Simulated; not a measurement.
# H_i (antibonding, by C) (+1) in a 54-atom cell of SiC (F-43m)

How does the lattice of SiC (F-43m) respond to H_i (antibonding, by C) at charge +1, and which states lie at the filling edge? The model is a cell of 54 host atoms with 1 H put in.

Method: plane-wave PAW DFT, r2SCAN, HSE06 and PBE0; relaxation and single points of a defect supercell at fixed charge in a uniform background.

## 1. Starting point

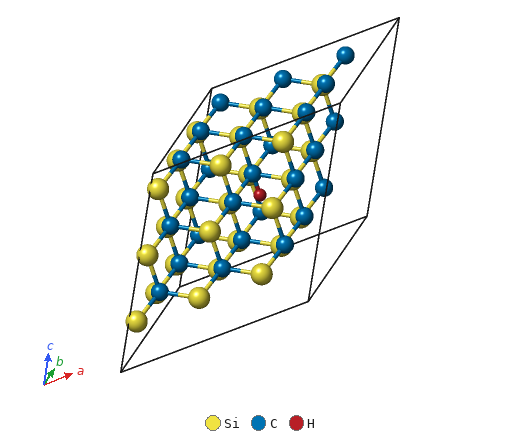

Start, viewed slightly off an axis; silicon yellow, carbon blue, hydrogen red.

The cell holds 55 atoms: 27 Si, 27 C and 1 H. Its edges and angles: a = 9.242 Å, b = 9.242 Å, c = 9.242 Å, α = 60.0°, β = 60.0°, γ = 60.0°. It derives from SiC (space group F-43m). Nearest the centre at fractional (0.465, 0.465, 0.271): H55 at 0.00 Å, C28 at 1.10 Å, Si33 at 1.84 Å, Si45 at 1.84 Å, Si27 at 1.84 Å, C44 at 2.27 Å, C32 at 2.27 Å, C26 at 2.27 Å. The cell carries charge +1.

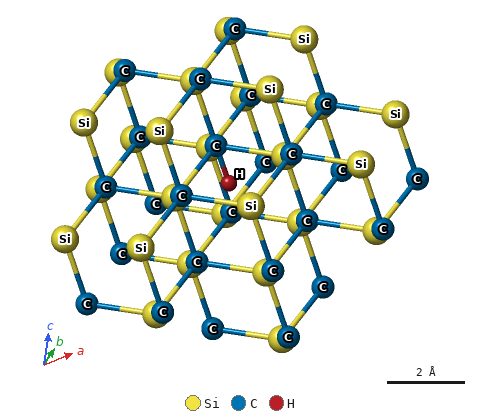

The atoms within 5 Å of the centre.

Coordinates:

```xyz
55
Lattice="0.0000 6.5349 6.5349 6.5349 0.0000 6.5349 6.5349 6.5349 0.0000" Properties=species:S:1:pos:R:3 pbc="T T T"
Si    0.0000    0.0000    0.0000
C     1.0891    1.0891    1.0891
Si    2.1783    2.1783    0.0000
C     3.2674    3.2674    1.0891
Si    4.3566    4.3566    0.0000
C     5.4457    5.4457    1.0891
Si    2.1783    0.0000    2.1783
C     3.2674    1.0891    3.2674
Si    4.3566    2.1783    2.1783
C     5.4457    3.2674    3.2674
Si    6.5349    4.3566    2.1783
C     7.6240    5.4457    3.2674
Si    4.3566    0.0000    4.3566
C     5.4457    1.0891    5.4457
Si    6.5349    2.1783    4.3566
C     7.6240    3.2674    5.4457
Si    8.7132    4.3566    4.3566
C     9.8023    5.4457    5.4457
Si    0.0000    2.1783    2.1783
C     1.0891    3.2674    3.2674
Si    2.1783    4.3566    2.1783
C     3.2674    5.4457    3.2674
Si    4.3566    6.5349    2.1783
C     5.4457    7.6240    3.2674
Si    2.1783    2.1783    4.3566
C     3.2674    3.2674    5.4457
Si    4.3566    4.3566    4.3566
C     5.4457    5.4457    5.4457
Si    6.5349    6.5349    4.3566
C     7.6240    7.6240    5.4457
Si    4.3566    2.1783    6.5349
C     5.4457    3.2674    7.6240
Si    6.5349    4.3566    6.5349
C     7.6240    5.4457    7.6240
Si    8.7132    6.5349    6.5349
C     9.8023    7.6240    7.6240
Si    0.0000    4.3566    4.3566
C     1.0891    5.4457    5.4457
Si    2.1783    6.5349    4.3566
C     3.2674    7.6240    5.4457
Si    4.3566    8.7132    4.3566
C     5.4457    9.8023    5.4457
Si    2.1783    4.3566    6.5349
C     3.2674    5.4457    7.6240
Si    4.3566    6.5349    6.5349
C     5.4457    7.6240    7.6240
Si    6.5349    8.7132    6.5349
C     7.6240    9.8023    7.6240
Si    4.3566    4.3566    8.7132
C     5.4457    5.4457    9.8023
Si    6.5349    6.5349    8.7132
C     7.6240    7.6240    9.8023
Si    8.7132    8.7132    8.7132
C     9.8023    9.8023    9.8023
H     4.8107    4.8107    6.0808
```

Screening for the image-charge correction: ε∞ = 7.06, ε0 = 10.43, computed on the host (DFPT, PBEsol, on the r2SCAN cell), and a cell off the functional's own equilibrium shifts the ionic part.

The cell's shortest repeat is 9.2 Å.

## 2. Relaxation, r2SCAN

Random displacements of about 0.05 Å break the site symmetry at the start, so that the relaxation can reach a distorted minimum if there is one. Forces are taken on a 2×2×2 shifted mesh. The cell holds 1 electron fewer than the neutral one, with a uniform background that keeps it neutral on the whole.

File qp1.relax/input.yaml:

```yaml
crystal:
  lattice:
    - [0.0, 2.17829624, 2.17829624]
    - [2.17829624, 0.0, 2.17829624]
    - [2.17829624, 2.17829624, 0.0]
  atoms:
    - { symbol: Si, position: [0.0, 0.0, 0.0] }
    - { symbol: C, position: [0.25, 0.25, 0.25] }
  supercell: [3, 3, 3]
  defects:
    - { interstitial: { symbol: H, position: [0.465256, 0.465256, 0.2709] } }
total_charge: 1
basis:
  ecutwfc: 500
  xc_grid: 2
hamiltonian:
  xc: r2scan
  pseudopotentials: { kind: paw, paw: { folder: soft_1 } }
kpoints:
  mp_grid: { grid: [2, 2, 2], shift: [0.5, 0.5, 0.5] }
scf:
  occupations: { method: fixed }
  max_iter: 80
output:
  forces: true
  charged_corrections:
    epsilon: 7.06
    static_epsilon: 10.43
    defect_position: [0.465256, 0.465256, 0.2709]
relax:
  f_tol: 0.02
  max_steps: 60
  random_displacement: { amplitude: 0.05, seed: 9822 }
checkpoint:
  write: "../qp1.relax.run"
  compress: false
  write_wavefunctions: true
  write_every: 100000
```

Started as:

```console
dft run input.yaml --threads 4 --pin off --max-ram 18841MiB --backend cpu --events-out ev --progress --plain --runs-dir out
```

Numbers of over 12 decimals in the logs are rounded to 6 here.

What it wrote:

```text
[... repeated set-up lines and file paths are left out, and long positions are rounded to six places ...]
Engine: dft, aarch64-unknown-linux-gnu
Pseudopotentials: kind: paw
Pseudopotential: Si, paw, valence charge 4, recommended cutoff 500 eV (meta_gga), soft_1/Si.paw
Pseudopotential: C, paw, valence charge 4, recommended cutoff 500 eV (meta_gga), soft_1/C.paw
Pseudopotential: H, paw, valence charge 1, recommended cutoff 500 eV (meta_gga), soft_1/H.paw
Functional definition: r2SCAN
  parameter k0 = 0.174
  parameter k1 = 0.065
  parameter a1 = 4.9479
  exchange = r2scan_x(k0 = k0, k1 = k1, a1 = a1)
  correlation = r2scan_c
Crystal: 55 atoms, lattice volume = 558.142 Å³
Basis set: ecut = 500 eV, 14163 PW (Γ), exchange–correlation on 144×144×144 points (8 copies of the dense FFT grid, shifted against one another)
Bands: 163, of which v1, the nominal top of the filled ones, is band 108 counted from 1 (107 counted from 0)
Symmetry: 1 space group operations
k-points: 4 of 8 (time reversal used)
Non-local potential: Si, projectors of the file, l = 0: 2, l = 1: 2, l = 2: 1
Non-local potential: C, projectors of the file, l = 0: 2, l = 1: 2, l = 2: 1
Non-local potential: H, projectors of the file, l = 0: 2, l = 1: 1
PAW form: soft (Blöchl's): semilocal exchange-correlation on the pseudo side does not see the compensation charge
PAW frozen core: Si, regenerated for the run's functional (the file was generated under x = pbe(κ = 0.804, μ = 0.219515), c = pbe(β = 0.066725))
PAW frozen core: C, regenerated for the run's functional (the file was generated under x = pbe(κ = 0.804, μ = 0.219515), c = pbe(β = 0.066725))
PAW one-centre angular grid: Si, 302 points (default); XC on 160 Gauss nodes
PAW one-centre angular grid: C, 302 points (default); XC on 219 of its mesh's 2255 points in the sphere
PAW one-centre angular grid: H, 302 points (default); XC on 160 Gauss nodes
Initial density: superposition of atomic densities (chi_scale 0.1, normalization cell, long waves kept (reshape's long-wave potential 0.01 eV rms))
Initial wavefunctions: pseudopotential atomic-orbital guess
Functional: x = r2scan, c = r2scan; τ floored in thin density (d = 2e-4 eV/Å³)
SCF iter   1: F=—  HF=-24119.804225 eV  |F-HF|=—  |Δ(HF+E_count)|=         —  Δρ=1.36e-1  dr2=1.29e2  dr2_τ=1.43e1  ethr=3.10e-3  ⟨swp⟩=5.0  Hψ=2284  notcnv=0  defer=207
preconditioner: auto → Resta (q_TF=auto, 2.329 Å⁻¹)  ε∞=3.8  [insulator: Δε(μ)=3.704 eV  Ē_g=13.684 eV  n_scr=112 (ndim 8)  ℏωp=23.1 eV  f_vac=0.000  ε∞_Penn≈3.8]
SCF iter   2: F=—  HF=-24087.113319 eV  |F-HF|=—  |Δ(HF+E_count)|=    3.27e1  Δρ=5.01e-2  dr2=1.34e1  dr2_τ=1.46e0  ethr=3.10e-3  ⟨swp⟩=3.0  Hψ=1484  notcnv=0  defer=202
SCF iter   3: F=—  HF=-24087.778843 eV  |F-HF|=—  |Δ(HF+E_count)|=   6.66e-1  Δρ=1.91e-2  dr2=1.33e0  dr2_τ=4.47e-2  ethr=3.10e-3  ⟨swp⟩=2.0  Hψ=975  notcnv=0  defer=206
SCF iter   4: F=—  HF=-24088.037726 eV  |F-HF|=—  |Δ(HF+E_count)|=   2.59e-1  Δρ=1.67e-3  dr2=1.02e-2  dr2_τ=1.57e-3  ethr=6.18e-4  ⟨swp⟩=3.0  Hψ=902  notcnv=0  defer=208
SCF iter   5: F=—  HF=-24088.039756 eV  |F-HF|=—  |Δ(HF+E_count)|=   2.03e-3  Δρ=4.49e-4  dr2=1.09e-3  dr2_τ=1.32e-4  ethr=4.74e-6  ⟨swp⟩=2.2  Hψ=886  notcnv=0  defer=212
SCF iter   6: F=—  HF=-24088.039698 eV  |F-HF|=—  |Δ(HF+E_count)|=   5.89e-5  Δρ=1.22e-4  dr2=9.18e-5  dr2_τ=1.18e-5  ethr=5.04e-7  ⟨swp⟩=2.0  Hψ=1084  notcnv=0  defer=212
SCF iter   7: F=-24088.039702 eV  HF=-24088.039701 eV  |F-HF|=8.35e-7  |Δ(HF+E_count)|=   3.35e-6  Δρ=2.75e-5  dr2=3.35e-6  dr2_τ=1.80e-7  ethr=4.63e-9  ⟨swp⟩=5.0  Hψ=2288  notcnv=0
SCF 1 converged in 7 iterations: F = -24088.039702 eV  dr2 = 3.35e-6
  greatest PAW one-centre occupation: 0.677 electrons in one spin orbital (limit 2), on the C atom at site 27 (counted from 0), in its partial waves of l = 0
relax step   1: F+E_penalty+E_count = -24088.03970171 eV  Δ(F+E_penalty+E_count) = +0.000e0 eV  max|allowed force component| = 3.582e0 eV/Å  Δτ_max = 0.0000 Å  (7 SCF iters, dr2 threshold 1.00e-5 eV, accepted)
[... the SCF cycles and remarks between the steps are left out from here to the last step ...]
relax step   2: F+E_penalty+E_count = -24089.92387814 eV  Δ(F+E_penalty+E_count) = -1.884e0 eV  max|allowed force component| = 1.434e0 eV/Å  Δτ_max = 0.0902 Å  (6 SCF iters, dr2 threshold 1.00e-4 eV, accepted)
relax step   3: F+E_penalty+E_count = -24090.41583593 eV  Δ(F+E_penalty+E_count) = -4.920e-1 eV  max|allowed force component| = 4.122e-1 eV/Å  Δτ_max = 0.0675 Å  (5 SCF iters, dr2 threshold 1.00e-4 eV, accepted)
relax step   4: F+E_penalty+E_count = -24090.42372567 eV  Δ(F+E_penalty+E_count) = -7.890e-3 eV  max|allowed force component| = 7.196e-2 eV/Å  Δτ_max = 0.0145 Å  (4 SCF iters, dr2 threshold 1.40e-5 eV, accepted)
relax step   5: F+E_penalty+E_count = -24090.42390122 eV  Δ(F+E_penalty+E_count) = -1.756e-4 eV  max|allowed force component| = 1.412e-2 eV/Å  Δτ_max = 0.0022 Å  (4 SCF iters, accepted)
relax step   6: F+E_penalty+E_count = -24090.42392275 eV  Δ(F+E_penalty+E_count) = -2.153e-5 eV  max|allowed force component| = 8.758e-3 eV/Å  Δτ_max = 0.0011 Å  (3 SCF iters, accepted)
relax step   7: F+E_penalty+E_count = -24090.42394938 eV  Δ(F+E_penalty+E_count) = -2.664e-5 eV  max|allowed force component| = 1.447e-2 eV/Å  Δτ_max = 0.0027 Å  (3 SCF iters, accepted)
relax step   8: F+E_penalty+E_count = -24090.42400388 eV  Δ(F+E_penalty+E_count) = -5.450e-5 eV  max|allowed force component| = 2.295e-2 eV/Å  Δτ_max = 0.0068 Å  (4 SCF iters, accepted)
relax step   9: F+E_penalty+E_count = -24090.42427994 eV  Δ(F+E_penalty+E_count) = -2.761e-4 eV  max|allowed force component| = 6.865e-2 eV/Å  Δτ_max = 0.0554 Å  (5 SCF iters, dr2 threshold 5.27e-7 eV, accepted)
relax step  10: F+E_penalty+E_count = -24090.42463850 eV  Δ(F+E_penalty+E_count) = -3.586e-4 eV  max|allowed force component| = 6.577e-2 eV/Å  Δτ_max = 0.0117 Å  (3 SCF iters, dr2 threshold 4.71e-6 eV, accepted)
relax step  11: F+E_penalty+E_count = -24090.42301457 eV  Δ(F+E_penalty+E_count) = +1.624e-3 eV  max|allowed force component| = 3.689e-1 eV/Å  Δτ_max = 0.1378 Å  (5 SCF iters, dr2 threshold 3.97e-6 eV, rejected (line search))
relax step  12: F+E_penalty+E_count = -24090.42757474 eV  Δ(F+E_penalty+E_count) = -2.936e-3 eV  max|allowed force component| = 6.190e-2 eV/Å  Δτ_max = 0.0689 Å  (6 SCF iters, accepted)
relax step  13: F+E_penalty+E_count = -24090.42751764 eV  Δ(F+E_penalty+E_count) = +5.710e-5 eV  max|allowed force component| = 1.768e-1 eV/Å  Δτ_max = 0.0960 Å  (5 SCF iters, dr2 threshold 3.39e-6 eV, rejected (line search))
relax step  14: F+E_penalty+E_count = -24090.42920146 eV  Δ(F+E_penalty+E_count) = -1.627e-3 eV  max|allowed force component| = 2.955e-2 eV/Å  Δτ_max = 0.0480 Å  (5 SCF iters, accepted)
SCF iter   1: F=—  HF=-24090.429810 eV  |F-HF|=—  |Δ(HF+E_count)|=         —  Δρ=6.78e-4  dr2=1.92e-3  dr2_τ=6.65e-4  ethr=6.28e-6  ⟨swp⟩=5.5  Hψ=1510  notcnv=0  defer=212
SCF iter   2: F=—  HF=-24090.429828 eV  |F-HF|=—  |Δ(HF+E_count)|=   1.79e-5  Δρ=3.65e-4  dr2=4.66e-4  dr2_τ=1.19e-5  ethr=8.90e-7  ⟨swp⟩=2.0  Hψ=779  notcnv=0  defer=211
SCF iter   3: F=—  HF=-24090.429837 eV  |F-HF|=—  |Δ(HF+E_count)|=   9.28e-6  Δρ=4.78e-5  dr2=7.96e-6  dr2_τ=1.16e-6  ethr=2.16e-7  ⟨swp⟩=2.0  Hψ=885  notcnv=0  defer=205
SCF iter   4: F=—  HF=-24090.429602 eV  |F-HF|=—  |Δ(HF+E_count)|=   2.36e-4  Δρ=1.26e-5  dr2=6.21e-7  dr2_τ=8.78e-8  ethr=3.69e-9  ⟨swp⟩=2.0  Hψ=890  notcnv=0  defer=195
SCF iter   5: F=-24090.429602 eV  HF=-24090.429602 eV  |F-HF|=8.93e-9  |Δ(HF+E_count)|=   1.93e-7  Δρ=2.45e-6  dr2=2.66e-8  dr2_τ=2.82e-9  ethr=4.63e-11  ⟨swp⟩=5.0  Hψ=2284  notcnv=0
SCF 15 converged in 5 iterations: F = -24090.429602 eV  dr2 = 2.66e-8
relax step  15: F+E_penalty+E_count = -24090.42960172 eV  Δ(F+E_penalty+E_count) = -4.003e-4 eV  max|allowed force component| = 3.772e-3 eV/Å  Δτ_max = 0.0269 Å  (5 SCF iters, accepted)
NSCF: frozen V_eff on 4 k-points
the band table was solved once a step of the walk had ended and its energy, with any forces and stress, was formed, with the checks that follow a solve (3735 applications of the Hamiltonian). They found nothing against the state; [...]
iter 1 solved again at ethr=1.23e-11 eV; its pass at ethr=3.10e-3 eV (dr2=2.66e-8 eV) is discarded
SCF iter   1: F=—  HF=-24090.429602 eV  |F-HF|=—  |Δ(HF+E_count)|=         —  Δρ=2.45e-6  dr2=2.66e-8  dr2_τ=2.82e-9  ethr=1.23e-11  ⟨swp⟩=1.0  Hψ=1820  notcnv=0
SCF iter   2: F=-24090.429602 eV  HF=-24090.429602 eV  |F-HF|=6.16e-9  |Δ(HF+E_count)|=   8.40e-9  Δρ=1.40e-6  dr2=8.03e-9  dr2_τ=3.14e-10  ethr=1.23e-11  ⟨swp⟩=3.0  Hψ=1532  notcnv=0
SCF 16 converged in 2 iterations: F = -24090.429602 eV  dr2 = 8.03e-9
NSCF: frozen V_eff on 4 k-points
the band table was solved once a step of the walk had ended and its energy, with any forces and stress, was formed, with the checks that follow a solve (2450 applications of the Hamiltonian). They found nothing against the state; [...]
SCF converged after 2 iterations
Free energy (F): -24090.429602 eV
Harris-Foulkes:  -24090.429602 eV  (|F-HF|=6.16e-9)
Internal energy: -24090.429602 eV  (E = F + TS)
E sigma→0 (E₀):  -24090.429602 eV
Fermi energy:    9.295088 eV
--- Per-component energies (eV) ---
  E_band       = 685.588306
  E_kinetic    = 3614.569213
  E_local      = -2572.679100  (includes V_loc(G=0)·N_el)
  E_nonlocal   = 1184.732880
  E_hartree    = 872.899744
  E_xc         = -2739.034151
  E_vxc        = -3181.138914  (∫ρ·V_xc dr)
  E_paw        = -16737.950190  (= ΣΔE_a)
  E_vpaw       = -253.605528  (= ΣTr[D̂ρ^β])
  E_aug_tail   = 0.000317  (compensation charges beyond the density's cutoff)
  E_vtau       = 147.909960  (kinetic-family band-sum trace: ∫τ·v_τ [+ j·A + Jᵃ·Aᵃ] dr)
  E_ewald      = -7710.235726
  E_core_change = -2.732589  (= ΣΔE_core)
  E_smearing   = -0.000000  (= −TS)
  E_closure    = 0.000000  (closes the sum)
  E_deformation_potential = 18.133696  (in the stress; not in F)
  Σ components = -24090.429602   (vs F -24090.429602, Δ=0.00e0)
--- Forces (eV/Å), atoms counted from 1 ---
  atom   1  Si    -0.00023870    -0.00050021     0.00008829
  atom   2  C      0.00013292     0.00026512    -0.00037266
  [... 23 atoms left out ...]
  atom  26  C     -0.00101529    -0.00075826    -0.00113556
  atom  27  Si     0.00005278     0.00126460     0.00024047
  atom  28  C      0.00151069    -0.00115983     0.00156745
  [... 3 atoms left out ...]
  atom  32  C     -0.00036329     0.00117971    -0.00128716
  atom  33  Si     0.00097135     0.00332983     0.00130993
  [... 9 atoms left out ...]
  atom  43  Si     0.00035938     0.00005969     0.00083606
  atom  44  C      0.00026538     0.00000996    -0.00029512
  atom  45  Si     0.00279507     0.00016962     0.00062978
  [... 3 atoms left out ...]
  atom  49  Si    -0.00022086    -0.00082279     0.00010191
  [... 5 atoms left out ...]
  atom  55  H     -0.00039200     0.00027990    -0.00377732
  max |Σ_I F_I| component: 1.85e-3 eV/Å
--- Charged-cell corrections in eV (Makov–Payne, q = +1.000 e, ε = 10.430) ---
  F (periodic)     = -24090.429602  (uncorrected; the corrections below are reported, never added to it)
  E_corr1          = +0.242156  (monopole, q²α_M/2εL)
  F Makov-Payne    = -24090.187446  (F + E_corr1; no measured alignment; for a localised charge, not one spread in a band: unchecked)
  no potential alignment in this run, which stands beside a crystal: run the host's input off dft write-host-input, and read the two finished runs by dft place-levels (neither reads a slab, a wire or a sheet, whose cell leaves a vacuum)
--- Band table (eV) ---
  k-point 0: bands = ["-6.8716", "-5.9110", "-5.3325", "-4.8677", [... 155 left out ...] "17.9034", "18.3084", "18.4102", "18.4181"]
  k-point 1: bands = ["-6.6472", "-6.0320", "-5.7063", "-5.3305", [... 155 left out ...] "17.9744", "18.0436", "18.0507", "18.2875"]
  [... further k-points left out ...]
--- Relaxed structure (15 steps of the walk, 13 accepted, 0 SCFs on fresh bases) ---
  F+E_penalty+E_count = -24090.42960172 eV   max|allowed force component| = 3.772e-3 eV/Å
  atoms:
    - { symbol: Si, position: [-0.000409, -5.593611286655291e-5, 0.000524] }
    - { symbol: C, position: [0.083322, 0.083793, 0.082998] }
    [... 23 atoms left out ...]
    - { symbol: C, position: [0.415492, 0.415686, 0.084770] }
    - { symbol: Si, position: [0.324953, 0.323211, 0.334313] }
    - { symbol: C, position: [0.421853, 0.420426, 0.409832] }
    [... 3 atoms left out ...]
    - { symbol: C, position: [0.415930, 0.750814, 0.084479] }
    - { symbol: Si, position: [0.328467, 0.680171, 0.334038] }
    [... 9 atoms left out ...]
    - { symbol: Si, position: [0.667269, 0.331763, 0.000663] }
    - { symbol: C, position: [0.750136, 0.416567, 0.084011] }
    - { symbol: Si, position: [0.677808, 0.329141, 0.333195] }
    [... 3 atoms left out ...]
    - { symbol: Si, position: [0.667097, 0.667476, 0.000556] }
    [... 5 atoms left out ...]
    - { symbol: H, position: [0.443301, 0.466171, 0.266627] }
```

It took 3.7 min on 4 threads of Arm Neoverse V2, shared host; peak memory 2.7 GiB; 14 min of CPU time.

The steps of the relaxation:

| step | energy less that of the first step (eV) | largest force component (eV/Å) |
| --- | --- | --- |
| 1 | 0.0000 | 3.5820 |
| 2 | -1.8842 | 1.4336 |
| 3 | -2.3761 | 0.4122 |
| 4 | -2.3840 | 0.0720 |
| 5 | -2.3842 | 0.0141 |
| 6 | -2.3842 | 0.0088 |
| 7 | -2.3842 | 0.0145 |
| 8 | -2.3843 | 0.0230 |
| 9 | -2.3846 | 0.0687 |
| 10 | -2.3849 | 0.0658 |
| 11 | -2.3833 | 0.3689 |
| 12 | -2.3879 | 0.0619 |
| 13 | -2.3878 | 0.1768 |
| 14 | -2.3895 | 0.0296 |
| 15 | -2.3899 | 0.0038 |

Relaxation steps 11, 13 were tried and not accepted.

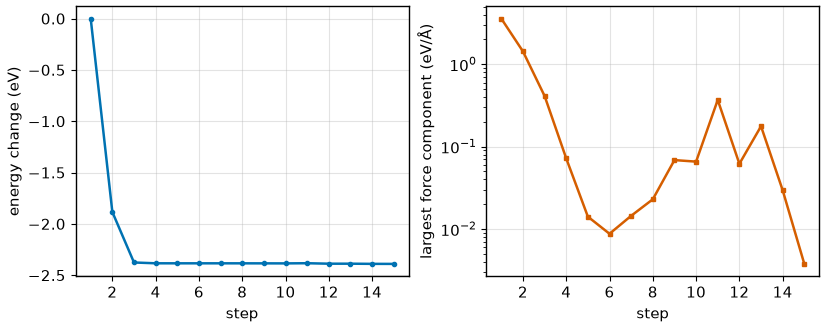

Energy and largest force along the relaxation.

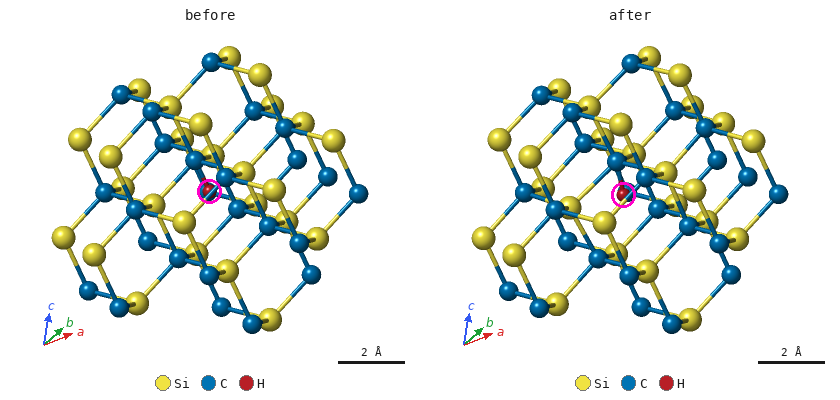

Before and after: the atoms that start within 5 Å of the centre. H55, which moves most, is ringed if it is among them.

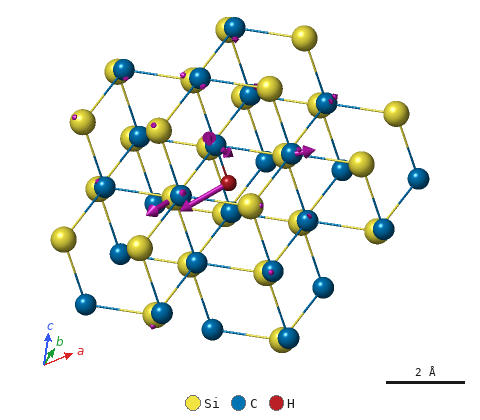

Displacements in the relaxation from the typed sites near the centre, exaggerated, the mean shift taken out; the longest in the cell stands for 0.22 Å.

The atoms that moved most (Å, from the sites as typed, ahead of the random displacement, the mean shift of all atoms taken out):

| atom | dx | dy | dz | length |
| --- | --- | --- | --- | --- |
| H55 | -0.025 | -0.169 | -0.135 | 0.218 |
| Si27 | -0.062 | -0.046 | -0.118 | 0.142 |
| Si33 | 0.090 | -0.025 | 0.059 | 0.111 |
| Si45 | -0.031 | 0.074 | 0.048 | 0.093 |
| C28 | -0.023 | -0.009 | 0.061 | 0.066 |
| C34 | 0.018 | 0.017 | 0.019 | 0.032 |
| C30 | -0.020 | -0.020 | 0.008 | 0.029 |
| C22 | -0.010 | 0.019 | -0.013 | 0.025 |

The largest force component ends at 0.0038 eV/Å, within the tolerance of 0.02 eV/Å. The energy fell by 2.39 eV, counted from the randomly displaced start.

Neighbours of H55 at the end:

| atom | distance (Å) |
| --- | --- |
| C28 | 1.110 |
| Si27 | 1.808 |
| Si33 | 1.974 |
| C26 | 2.108 |
| Si45 | 2.119 |
| C32 | 2.269 |
| C44 | 2.406 |
| Si31 | 2.573 |

(Continued in part 2 of 2.)

[Logs are printed without paths, hosts, clocks, repeated set-up lines and the standing remarks that a program may print on its own settings, such as how far it seeks lower states.]

[Hosts, paths, dates, database ids (printed as entryN), source tags and the programs' standing remarks are cut or masked in the printed files.]

[A defect's name tells the site on which it was built; relaxed atoms can leave that site.]

[For some hosts the program warned that the k-mesh of the response run may be too coarse for force constants and the static dielectric constant; such warnings are not shown here.]
